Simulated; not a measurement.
CH$_{26}$Sn$_{15}$ (Sn15H24 off disc)

Input file:

```
crystal:
  periodic: [false, false, false]
  atoms:
    - {symbol: Sn, position_ang: [-4.819179, 1.979264, 0.013772]}
    - {symbol: Sn, position_ang: [1.765168, -4.572114, -0.012063]}
    - {symbol: Sn, position_ang: [-1.494405, -1.302616, 0.000411]}
    - {symbol: Sn, position_ang: [-1.533026, 1.990585, 3.222802]}
    - {symbol: Sn, position_ang: [1.766506, -1.294260, 3.224794]}
    - {symbol: Sn, position_ang: [1.762304, 1.997121, 0.022565]}
    - {symbol: Sn, position_ang: [-1.541890, 5.273762, 0.012567]}
    - {symbol: Sn, position_ang: [5.060178, -1.296321, 0.039742]}
    - {symbol: Sn, position_ang: [-3.292982, 0.210086, -1.553963]}
    - {symbol: Sn, position_ang: [-3.171800, 3.618717, 1.604159]}
    - {symbol: Sn, position_ang: [0.023960, -3.045601, -1.612897]}
    - {symbol: Sn, position_ang: [3.390585, -2.936726, 1.605833]}
    - {symbol: Sn, position_ang: [0.241308, 3.766054, -1.557424]}
    - {symbol: Sn, position_ang: [3.575373, 0.503514, -1.533819]}
    - {symbol: Sn, position_ang: [0.119689, 0.350048, 1.621859]}
    - {symbol: C, position_ang: [-1.296785, -4.307941, -2.814239]}
    - {symbol: H, position_ang: [-5.856444, 2.951487, -0.986596]}
    - {symbol: H, position_ang: [-5.847829, 1.042455, 1.053894]}
    - {symbol: H, position_ang: [2.759387, -5.616558, -0.985328]}
    - {symbol: H, position_ang: [0.821391, -5.605107, 1.019316]}
    - {symbol: H, position_ang: [-2.459225, -2.265631, 1.089306]}
    - {symbol: H, position_ang: [-2.514898, 0.994178, 4.255868]}
    - {symbol: H, position_ang: [-0.547106, 2.977735, 4.260940]}
    - {symbol: H, position_ang: [0.773809, -2.269738, 4.267535]}
    - {symbol: H, position_ang: [2.756620, -0.301287, 4.253319]}
    - {symbol: H, position_ang: [2.703514, 2.970303, 1.121781]}
    - {symbol: H, position_ang: [-2.520523, 6.302824, -0.989853]}
    - {symbol: H, position_ang: [-0.613528, 6.310703, 1.051946]}
    - {symbol: H, position_ang: [6.097178, -2.265277, -0.964163]}
    - {symbol: H, position_ang: [6.091097, -0.375026, 1.091572]}
    - {symbol: H, position_ang: [-4.343995, -0.859128, -2.437979]}
    - {symbol: H, position_ang: [-2.396692, 1.114134, -2.734028]}
    - {symbol: H, position_ang: [-4.179663, 4.622734, 2.613894]}
    - {symbol: H, position_ang: [-1.975758, -3.663304, -3.405541]}
    - {symbol: H, position_ang: [-0.688323, -4.930854, -3.498757]}
    - {symbol: H, position_ang: [-1.893633, -4.962309, -2.151033]}
    - {symbol: H, position_ang: [0.973898, -2.071754, -2.697765]}
    - {symbol: H, position_ang: [4.391004, -3.944726, 2.619145]}
    - {symbol: H, position_ang: [-0.649773, 2.850616, -2.731488]}
    - {symbol: H, position_ang: [1.301740, 4.824600, -2.439497]}
    - {symbol: H, position_ang: [2.690032, -0.371163, -2.742490]}
    - {symbol: H, position_ang: [4.647117, 1.587223, -2.371101]}
basis:
  gaussian: {orbitals: def2-SVP, fitting: {mean_field: def2-universal-jkfit}, initial_orbitals: start.molden}
hamiltonian: {xc: pbe0, dispersion: d4}
scf: {omitted_lower_state_checks: [starts]}
output: {orbitals: {seedname: orbitals}}
```

Run with:

```sh
dft run in.yaml --threads 2 --pin off --events-out ev --progress --plain --max-ram 20480MiB --backend cuda --devices 0, --max-vram 18GiB
```

Geometry: PBE-D4/def2-SVP; core potentials replace the inner electrons of Sn.

All numbers below come from an electronic-structure code, RKS PBE0-D4/def2-SVP.

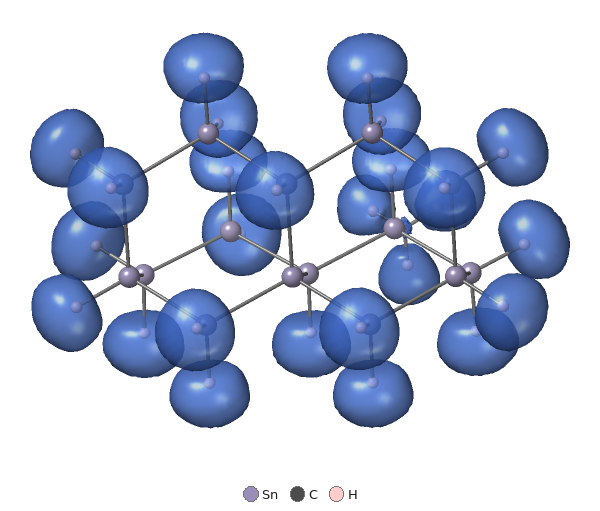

Figure 1. Isosurface of the ELF at 0.85 (blue), seen from one side. Core shells and regions of very low density are left out.

Describe the localisation domains.

Answer. The ELF exceeds this value in 26 regions around hydrogen nuclei and one lobe of the valence shell of C pointing towards Sn (polar bonds). Along the contacts the grid gives the following. C–Sn (2.19 Å): the ELF peaks at about 0.90 in the valence shell of C, 0.8 Å from its nucleus, and drops to about 0.15 between the two atoms. Sn–Sn (2.81 Å): the ELF peaks at about 0.75 between the atoms.

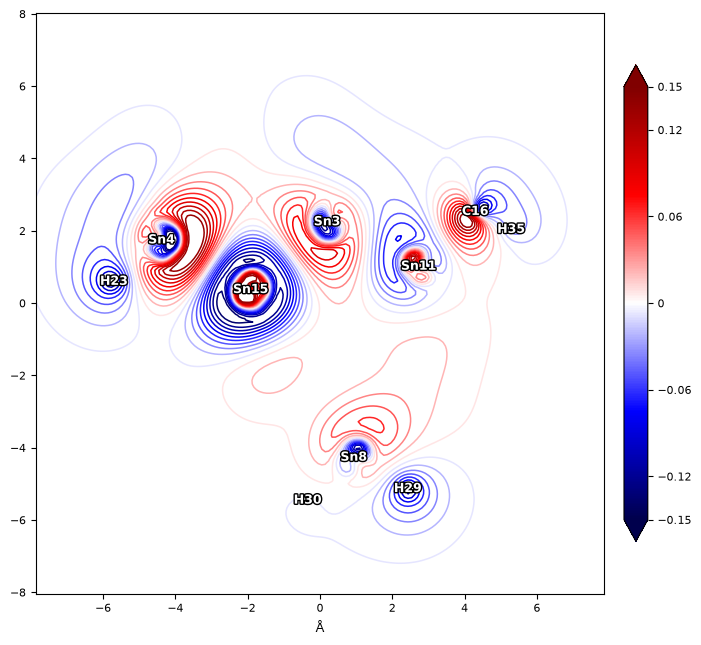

Figure 2. One frontier orbital on the plane of atoms Sn3, Sn15 and Sn4 (values in Å⁻³ᐟ²; the overall sign is arbitrary).

Which orbital is it: HOMO or LUMO?

Answer. The LUMO, at −2.04 eV. No atom holds more than about 15 % of it (Hirshfeld); by element the shares are Sn 80 % and H 20 %.

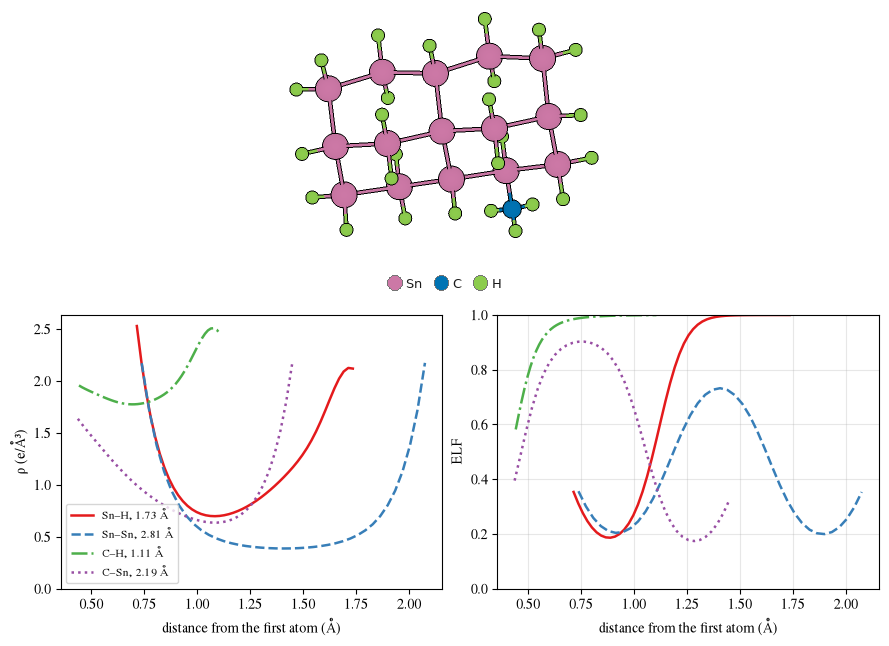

Figure 3. Electron density and ELF along straight lines between neighbouring atoms. The curves leave out the atomic cores. The structure is drawn too.

What can be read from the curves?

Answer. Sn–H (1.73 Å): ρ is about 1.1 e/Å³ halfway; the ELF climbs to about 1 towards the hydrogen.
Sn–Sn (2.81 Å): the density is about 0.39 e/Å³ at the midpoint; the ELF peaks at about 0.75 between the atoms.
C–H (1.11 Å): the density is about 1.8 e/Å³ at the midpoint; the ELF climbs to about 1 towards the hydrogen; an ordinary covalent bond to hydrogen.
C–Sn (2.19 Å): the density is about 0.63 e/Å³ at the midpoint; the ELF peaks at about 0.90 in the valence shell of C, 0.8 Å from its nucleus, and drops to about 0.15 between the two atoms.

Run time: the PBE0-D4/def2-SVP single point behind this (42 atoms in its input) took 5.5 s (wall time) on one NVIDIA H100 GPU, with 2 threads of AMD EPYC 7R13. The host and GPU were shared, so the time is rough. The program was a development build.
